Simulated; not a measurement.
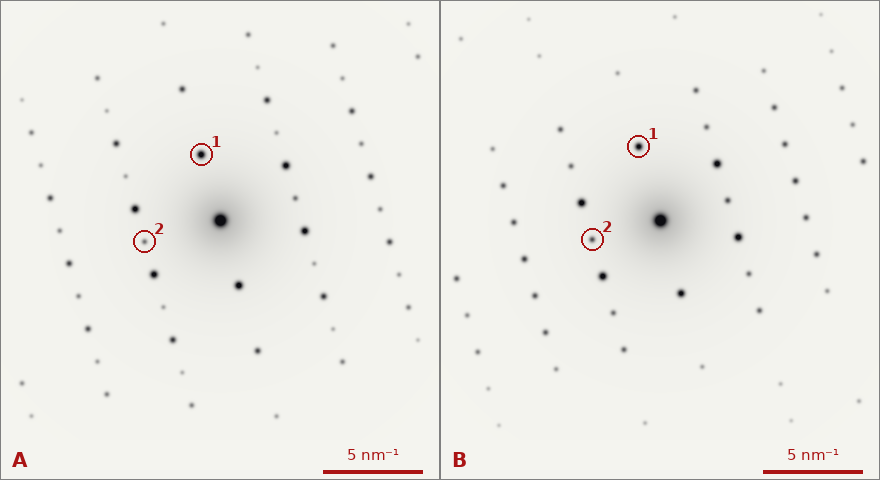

Kinematic electron diffraction patterns (300 kV, B = 0.5 Å², same scale) along [101] of the run's own cell, for the start and the end of one relaxation of Ga2H with DFT PBE, scalar-relativistic, plane waves, PAW. k mesh 8×8×12. The start is a generated model structure, and the relaxation ends in the nearest stationary point of its symmetry, not necessarily the ground state. Spot 1 is 0 -2 0 and spot 2 is 1 0 -1 in both.

Start structure:

```
Ga H
1.0
     5.14325    0.00000    0.00000
     0.00000    5.14325    0.00000
     0.00000    0.00000    3.31277
Ga H
4 2
Cartesian
  1.5738 1.5738 0.0000
  0.9978 4.1455 1.6564
  3.5694 3.5694 0.0000
  4.1455 0.9978 1.6564
  0.0000 0.0000 0.0000
  2.5716 2.5716 1.6564
```

Q: Which pattern belongs to the start structure, and which to the relaxed one?

A: B is the start: its cell gives d(1) = 2.572 Å, d(2) = 2.785 Å and an angle of 90.0°. A is the relaxed structure, with d(1) = 2.885 Å (+12.2 %), d(2) = 2.503 Å (-10.1 %) and 90.0°.

Q: Name reflections whose intensity changes strongly on relaxation.

A: 0 4 0 goes from 1.4 to 19 % of the strongest spot; 2 1 -2 goes from 14 to 3.5 % of the strongest spot; 1 3 -1 goes from 9.9 to 26 % of the strongest spot.

Q: What did the relaxation do to the structure and the energy?

A: The volume changed by +5.5 % to 15.42 Å³ an atom; with the mean shift removed, the atoms moved by up to 0.72 Å relative to the cell; the space group stayed P4_2/mnm (No. 136); the free energy fell by 81 meV an atom. Relaxed cell: a = 5.770 Å, b = 5.770 Å, c = 2.778 Å, α = 90.00°, β = 90.00°, γ = 90.00°.

Time and hardware: the PBE cell relaxation behind this (6 atoms in its input) needed 7.7 min on one thread of Arm Neoverse V1, with a peak memory of 0.51 GiB. The command was `dft run input.yaml --threads 1 --pin off --max-ram 2560MiB --backend cpu --events-out ev --progress --plain --runs-dir out`. The host was shared, and the program was a development build.
